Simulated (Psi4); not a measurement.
**B2PLYP/def2-TZVP (density fitting, core potential, density fitting for correlation, sweep point 7) run of ClH2Sb (SMILES [Cl][SbH2])**

What is the vertical electron affinity of ClH2Sb at B2PLYP/def2-TZVP (density fitting, core potential, density fitting for correlation, sweep point 7)? 

Program for the calculation: Psi4 1.11.

**1. Starting point**

ClH2Sb: 4 atoms, total charge 0, spin state singlet. As SMILES, `[Cl][SbH2]`. The shape is that of a PBE0-D4/def2-TZVP optimisation.

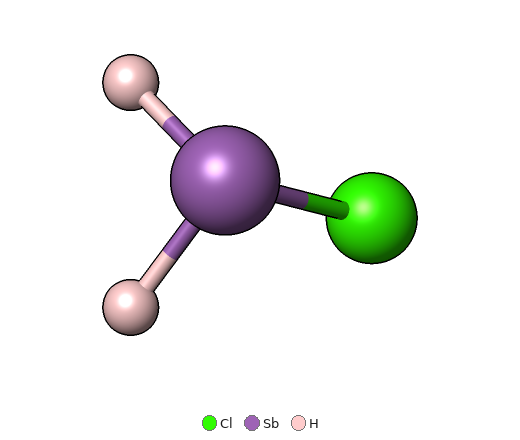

The structure, seen from a chosen angle (chlorine green, antimony purple, hydrogen pink).

**2. The energy at B2PLYP/def2-TZVP (density fitting, core potential, density fitting for correlation, sweep point 7)**

clh2sb.inp

```
memory 1600 mb

molecule system {
  Cl    -1.784500     0.288700    -0.631500
  Sb     0.502100    -0.275300    -0.577600
  H      0.379700    -1.183700     0.868900
  H      0.958300     1.110000     0.319900
  units angstrom
  symmetry c1
}

set basis def2-TZVP
set puream true
set scf_type df
set num_frozen_docc 9
set dft_radial_points 150
set dft_spherical_points 974

E = energy("b2plyp")
```

Run with:

```bash
$ psi4 -n 1 clh2sb.inp clh2sb.out
```

clh2sb.out:

```text
Psi4 1.11 release

   => Loading Basis Set <=

    Name: DEF2-TZVP
    Role: ORBITAL
    Keyword: BASIS

    !!!  WARNING: ECP capability is in beta. Please check occupations closely.  !!!

         ---------------------------------------------------------
                                   SCF
                              RKS Reference
                        1 Threads,   1525 MiB Core
         ---------------------------------------------------------

  ==> Geometry <==

    Molecular point group: c1
    Full point group: C1

    Geometry (in Angstrom), charge = 0, multiplicity = 1:

       Center              X                  Y                   Z               Mass
    ------------   -----------------  -----------------  -----------------  -----------------
         CL          -1.782298166930     0.436042052618    -0.056924420881    34.968852682000
         SB           0.504301833070    -0.127957947382    -0.003024420881   120.903812000000
         H            0.381901833070    -1.036357947382     1.443475579119     1.007825032230
         H            0.960501833070     1.257342052618     0.894475579119     1.007825032230

  Running in c1 symmetry.

[... 147 lines left out ...]
   @DF-RKS iter SAD:  -699.43241707824097   -6.99432e+02   0.00000e+00
[... 2 lines left out ...]
   @DF-RKS iter   3:  -701.16928641968786   -8.15987e-02   3.96729e-04 ADIIS/DIIS
[... 2 lines left out ...]
   @DF-RKS iter   6:  -701.16977093566493   -1.71977e-06   5.53169e-06 DIIS
[... 2 lines left out ...]
  Energy and wave function converged.
[... 37 lines left out ...]
    Nuclear Repulsion Energy =            108.2271196762671508
[... 2 lines left out ...]
    DFT Exchange-Correlation Energy =     -23.1523125456056960
[... 2 lines left out ...]
    Total Energy =                       -701.1697711074469908
[... 16 lines left out ...]
 Dipole Z            :         -2.5046784            2.4579182           -0.0467601
[... 29 lines left out ...]
	 --------------------------------------------------------
	                 NBF =    99, NAUX =   327
	 --------------------------------------------------------
	   CLASS    FOCC     OCC    AOCC    AVIR     VIR    FVIR
	   PAIRS       9      21      12      78      78       0
	 --------------------------------------------------------

	-----------------------------------------------------------
	 ==================> DF-MP2 Energies <====================
	-----------------------------------------------------------
	 Reference Energy          =    -701.1697711074471044 [Eh]
	 Singles Energy            =      -0.0000000000000000 [Eh]
	 Same-Spin Energy          =      -0.1898677371721206 [Eh]
	 Opposite-Spin Energy      =      -0.4480716139927632 [Eh]
	 Correlation Energy        =      -0.6379393511648839 [Eh]
	 Total Energy              =    -701.8077104586119503 [Eh]
	-----------------------------------------------------------
	 ================> DF-SCS-MP2 Energies <==================
	-----------------------------------------------------------
	 SCS Same-Spin Scale       =       0.3333333333333333 [-]
	 SCS Opposite-Spin Scale   =       1.2000000000000000 [-]
	 SCS Same-Spin Energy      =      -0.0632892457240402 [Eh]
	 SCS Opposite-Spin Energy  =      -0.5376859367913158 [Eh]
	 SCS Correlation Energy    =      -0.6009751825153560 [Eh]
	 SCS Total Energy          =    -701.7707462899625170 [Eh]
	-----------------------------------------------------------

    B2PLYP Energy Summary
    ---------------------
    DFT Reference Energy                  =  -701.1697711074471044
    Scaled MP2 Correlation                =    -0.1722436248145187
    @Final double-hybrid DFT total energy =  -701.3420147322616458

	total time  =          0 seconds =       0.00 minutes

    Psi4 run time: 0:00:09.28
```

It took 10 s on 1 thread of Intel Xeon 6975P-C (Granite Rapids), shared host; peak memory 0.91 GiB.

**3. The doublet anion**

job.in

```
memory 1600 MB

molecule molecule1 {
  -1 2
  Cl    -1.784500     0.288700    -0.631500
  Sb     0.502100    -0.275300    -0.577600
  H      0.379700    -1.183700     0.868900
  H      0.958300     1.110000     0.319900
  symmetry c1
}

set {
  basis def2-TZVP
  reference uks
  puream true
  scf_type df
  num_frozen_docc 9
  dft_radial_points 150
  dft_spherical_points 974
  maxiter 150
}

energy('b2plyp')
```

Run with:

```bash
$ psi4 -n 1 job.in job.out
```

job.out, shortened:

```text
[...]
    !!!  WARNING: ECP capability is in beta. Please check occupations closely.  !!!
[...]
  Running in c1 symmetry.
[...]
   @DF-UKS iter   3:  -701.15366243516303   -2.04159e-01   4.65715e-04 DIIS/ADIIS
[...]
   @DF-UKS iter   9:  -701.15452022589329   -1.03084e-07   7.26341e-07 DIIS
[...]
   @S^2 Expected:                7.500000000E-01
[...]
```

Wall time 17 s (1 thread of Intel Xeon 6975P-C (Granite Rapids), shared host); peak memory 0.91 GiB.

**4. Outcome**

At B2PLYP/def2-TZVP (density fitting, core potential, density fitting for correlation, sweep point 7), 9 core orbitals frozen:

| quantity | value |
| --- | --- |
| singlet ClH2Sb: total energy | -701.34201 Eh |
| singlet ClH2Sb: HOMO energy (SCF part's orbitals) | -8.60 eV |
| singlet ClH2Sb: LUMO energy (SCF part's orbitals) | -0.57 eV |
| singlet ClH2Sb: HOMO–LUMO gap (SCF part's orbitals) | 8.03 eV |
| doublet anion: total energy | -701.33289 Eh |
| doublet anion: HOMO energy (SCF part's orbitals) (highest over α and β) | 1.41 eV |
| doublet anion: LUMO energy (SCF part's orbitals) (lowest over α and β) | 5.32 eV |
| doublet anion: ⟨S²⟩ | 0.755 |
| vertical electron affinity (to the doublet anion) | -0.248 eV |

**Reading.** The anion lies 0.25 eV (5.7 kcal/mol) above the neutral: the electron isn't bound at this level, and such a value depends on the basis. Without diffuse functions anions come out too high. The HOMO of this anion lies above zero, so its frontier levels hang on the basis. The HOMO (doublet anion) lies at positive energy, 1.41 eV: either the electron is unbound or self-interaction and a compact basis push the level up; values depend on the basis.
